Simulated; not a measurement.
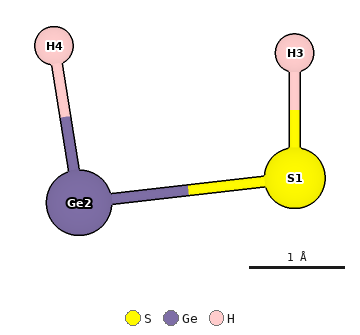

Figure 1. The structure as given in the input (ball-and-stick view, seen on its broad side; atoms are numbered from 1 in the order of the input). Sticks mark near contacts.

**Single-point calculation, with input and output: GeH₂S**

System: GeH₂S.
Method: r2SCAN0/def2-SVPD, RKS, dispersion D3(BJ)-ATM.

**The input**
```yaml
crystal:
  periodic: [false, false, false]
  atoms:
    - symbol: S
      position_ang: [2.419000, -0.655270, -0.853660]
    - symbol: Ge
      position_ang: [1.940080, 0.833880, 0.816400]
    - symbol: H
      position_ang: [2.213710, 0.173560, -1.855930]
    - symbol: H
      position_ang: [1.414430, 2.000630, -0.290880]
basis:
  gaussian:
    orbitals: def2-SVPD
    ghost_atoms: [{symbol: Li, position_ang: [-0.922060, -0.724680, 0.093720]}, {symbol: Na, position_ang: [-3.333000, -0.528740, 1.069810]}]
hamiltonian: {xc: {name: r2SCAN0}, dispersion: d3bjatm}
```

Run on 1 thread of Intel Xeon @ 2.50GHz (Skylake/Cascade Lake), 189 GiB of memory available, shared host.

Run as:
```bash
dft run in.yaml --threads 1 --pin off --max-ram 2610MiB --events-out events.jsonl --progress --plain --runs-dir runs
```

**Log**
```
Functional definition: r2SCAN0
  name "r2SCAN0"
  parameter a = 0.25
  parameter k0 = 0.174
  parameter k1 = 0.065
  parameter a1 = 4.9479
  exchange = (1 - a)*r2scan_x(k0 = k0, k1 = k1, a1 = a1) + a*exact_x
  correlation = r2scan_c
1114 factors; their error is unknown
mean field evaluation 1: about -67373.0270 eV, gradient 1.6e1 eV
mean field evaluation 2: about -67371.9491 eV, gradient 2.4e1 eV
mean field evaluation 4: about -67373.8045 eV, gradient 5.6e-1 eV
mean field evaluation 8: about -67374.0678 eV, gradient 1.3e-1 eV
mean field evaluation 16: about -67374.0678 eV, gradient 1.5e-5 eV
mean field -67374.06781211 eV, -2475.9513243117 hartree, gradient 1.5e-5 eV, S^2 0.000000; 0 other end points of the search recorded, 0 dependent functions left out
reference -67374.06782792 eV, -2475.9513248928 hartree; 25, 25 occupied and 86, 86 virtual orbitals, 1114 factors
Total energy: -67374.09185553 eV, -2475.9522078909 hartree
```

**Summary**

| quantity | value |
| --- | --- |
| outcome | converged |
| total energy | −2475.952208 hartree |
| SCF energy | −2475.951325 hartree |
| dispersion energy | −0.000883 hartree |
| basis functions | 111 |
| SCF solution under orbital rotations | stable |
| wall time | 11 s |
| peak memory | 0.25 GiB |
